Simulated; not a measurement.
BHF$_{2}$ and related structures: several calculations on one system

### Relaxation

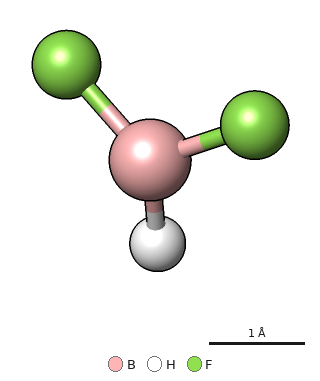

BHF$_{2}$, before the relaxation. Style: ball-and-stick. Shown at a tilt.



These are results of an electronic-structure code, RKS PBE0-D4/def2-TZVP, not measurements.

The input:
```yaml
crystal:
  periodic: [false, false, false]
  atoms:
    - {symbol: B, position_ang: [0.105764, -1.234374, -0.086741]}
    - {symbol: H, position_ang: [1.224573, -1.535370, -0.396851]}
    - {symbol: F, position_ang: [-0.923992, -1.752475, -0.775507]}
    - {symbol: F, position_ang: [-0.140859, -1.010009, 1.229857]}
basis:
  gaussian: {orbitals: def2-TZVP}
hamiltonian: {xc: pbe0, dispersion: d4}
relax: {f_tol: 0.005, max_steps: 200}
```

Question: Where does the relaxation end?

Answer: After 5 geometry steps the energy has fallen by 36.0 kJ/mol. Largest force component: 2.8 eV/Å at the start, 0.0035 eV/Å at the end. The atom that moves furthest after the best rigid fit is B1 (0.17 Å). By element the largest moves are B 0.17 Å, H 0.06 Å, F 0.05 Å. Near-neighbour distances that change, for instance: B1–F4 1.358 → 1.313 Å, B1–F3 1.343 → 1.313 Å, B1–H2 1.199 → 1.191 Å. Bond angles that change, for instance: H2–B1–F4 117.5° → 121.0°, F3–B1–F4 114.9° → 118.0°. The run took about 10 core-seconds on a shared host.

Step by step:

```json
{"step": "0", "E − E(0), kJ/mol": "0.00", "largest force component, eV/Å": "2.8020"}
{"step": "1", "E − E(0), kJ/mol": "-26.68", "largest force component, eV/Å": "1.6380"}
{"step": "2", "E − E(0), kJ/mol": "-35.49", "largest force component, eV/Å": "0.5288"}
{"step": "3", "E − E(0), kJ/mol": "-35.96", "largest force component, eV/Å": "0.1864"}
{"step": "4", "E − E(0), kJ/mol": "-35.97", "largest force component, eV/Å": "0.1600"}
{"step": "5", "E − E(0), kJ/mol": "-36.00", "largest force component, eV/Å": "0.0035"}
```

Final geometry:

```xyz
4

B     0.1040   -1.3863   -0.0209
H     1.2221   -1.4806   -0.4209
F    -0.9165   -1.6998   -0.7856
F    -0.1441   -0.9655    1.1981
```

After the run, drawn alike:

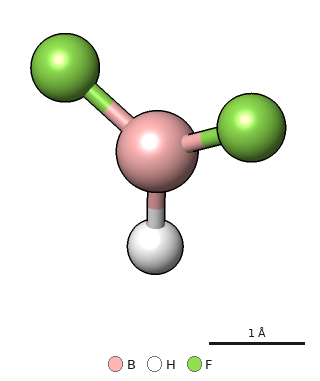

### Relaxation

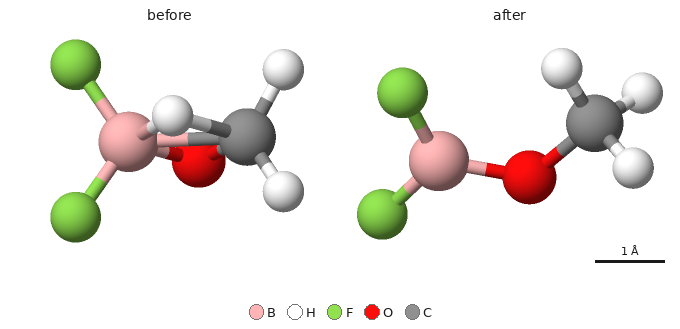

The structure of CH₃BF₂O (started from a transition state, displaced along its imaginary mode) before (left) and after (right) a relaxation, at one scale.

The picture is a ball-and-stick view, seen from a free direction.

Level of theory: RKS PBE0-D4/def2-TZVP.

Input file:
```yaml
crystal:
  periodic: [false, false, false]
  atoms:
    - {symbol: B, position_ang: [-0.314565, -0.757304, 0.017770]}
    - {symbol: H, position_ang: [0.969856, -0.280930, -0.189955]}
    - {symbol: F, position_ang: [-0.584621, -1.466308, -1.154403]}
    - {symbol: F, position_ang: [-0.171011, -1.583501, 1.134198]}
    - {symbol: O, position_ang: [-1.041332, 0.363827, 0.206426]}
    - {symbol: C, position_ang: [0.139360, 0.918851, 0.022080]}
    - {symbol: H, position_ang: [0.335980, 1.450196, -0.932998]}
    - {symbol: H, position_ang: [0.666232, 1.355269, 0.896780]}
basis:
  gaussian: {orbitals: def2-TZVP}
hamiltonian: {xc: pbe0, dispersion: d4}
relax: {f_tol: 0.005, max_steps: 200}
```

Describe what moved and what it gained.

After 48 accepted moves (52 points after the start) the energy has fallen by 252.7 kJ/mol. The largest force component goes from 5.3 to 0.0025 eV/Å. The line search rejected the trial steps at points 31, 34, 37, 50 of the run, counted from 0. The forces were under the threshold at step 12 (counted from 0), but the run went on from there. The largest move after the best rigid fit is that of F3, 1.36 Å. Largest moves by element: F 1.36 Å, H 1.00 Å, O 0.67 Å, B 0.55 Å, C 0.34 Å. Some distances before and after: B1–H2 1.386 → 2.547 Å, B1–C6 1.737 → 2.417 Å, H2–C6 1.475 → 1.091 Å, O5–C6 1.318 → 1.417 Å. Bonds break: B1–H2 (1.39 → 2.55 Å). Among the angles between lasting bonds that change: B1–O5–C6 81.2° → 122.7°, O5–C6–H7 118.7° → 108.6°, F4–B1–O5 115.8° → 123.0°.

### Reaction

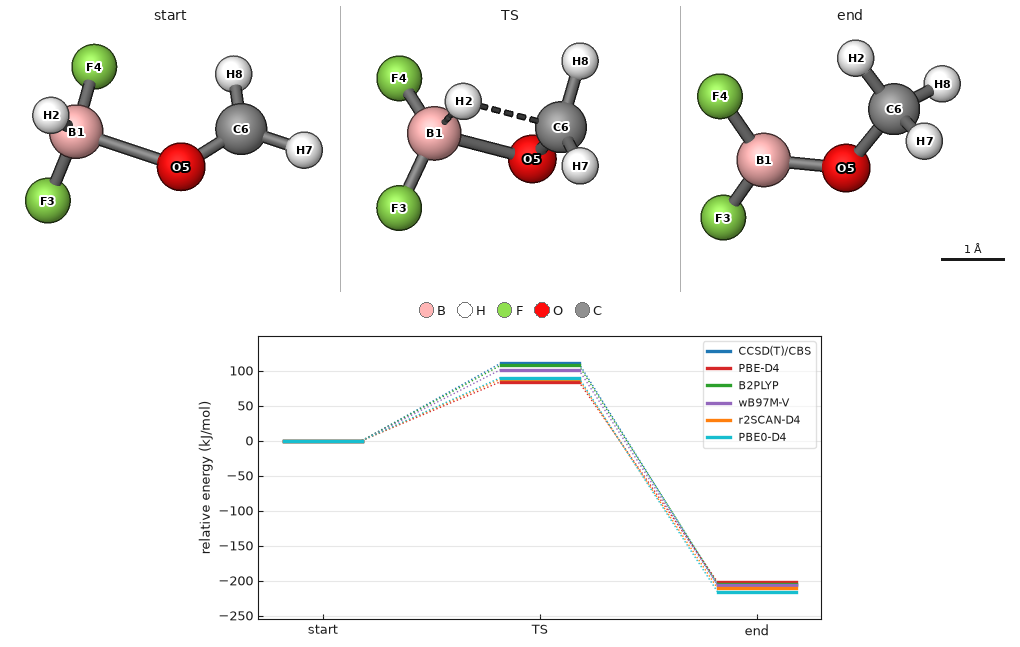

A reaction step of CH$_{3}$BF$_{2}$O, with its energy diagram. A ball-and-stick model, seen at a tilt. Dashed sticks mark bonds that form or break.

Stationary points at PBE0-D4/def2-TZVP, single-point energies with CCSD(T)/CBS, PBE-D4, B2PLYP, wB97M-V, r2SCAN-D4, PBE0-D4 (def2-TZVPP where no basis is named). The energies are electronic, without zero-point or thermal terms, and both ends are the minima reached downhill from the saddle, with any fragments still in contact. CCSD(T)/CBS stands for a frozen-core estimate: MP2 correlation extrapolated from def2-TZVPP and def2-QZVPP, CCSD(T) minus MP2 from the smaller set.

What happens, and what does it cost?

From the start over the saddle to the end, a bond forms: H2–C6 (3.24 → 1.82 → 1.09 Å). A bond breaks: B1–H2 (1.20 → 1.25 → 2.55 Å). Bonds that stay but change much: B1–O5 (1.83 → 1.82 → 1.34 Å). The saddle has one imaginary mode, 546i cm⁻¹. With CCSD(T)/CBS the barrier is 110.7 kJ/mol from the start and 316.5 kJ/mol from the end, and the end lies 205.9 kJ/mol below the start.

```tsv
level	barrier from the start (kJ/mol)	barrier from the end (kJ/mol)	the end less the start (kJ/mol)
CCSD(T)/CBS	110.7	316.5	−205.9
PBE-D4	84.2	286.3	−202.1
B2PLYP	107.6	311.8	−204.2
wB97M-V	101.5	308.0	−206.6
r2SCAN-D4	87.9	299.1	−211.1
PBE0-D4	90.1	306.3	−216.2
```

Against CCSD(T)/CBS, B2PLYP comes closest on the barrier from the start (−3.1 kJ/mol) and PBE-D4 misses most (−26.4 kJ/mol).
